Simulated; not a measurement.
# Layer-resolved density of states of Li/Ag(111)

The density of states of Li/Ag(111), projected onto the atoms of each layer (PBE, 6 × 6 k-points in the plane). Symbols along the top name the layers, the dashed line is the Fermi level. The brightest or darkest 1 % of values share one colour.

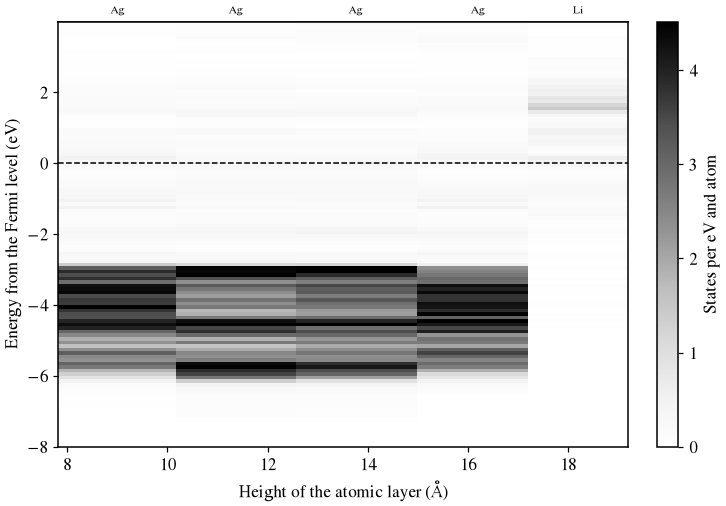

Within 1 eV of the Fermi level the Li layer at 18.2 Å (one atom a cell, where full layers have four) has the most states, 0.30 per eV and atom, and the Ag layers at 11.4, 13.8 and 16.2 Å the fewest, 0.21. There is one Li atom to 29.0 Å² of surface. Li sits on the upper face alone, in fcc hollows; whether it would rather sit elsewhere isn't told here. The lower face is bare.

Unless a measurement is named, the values are calculated.

The run (relaxation of atoms and DOS, PBE, LiAg16, 17 atoms, k-mesh 6×6×1, cutoff 420 eV) took 2.4 min on 4 threads of Arm Neoverse V1, shared host.
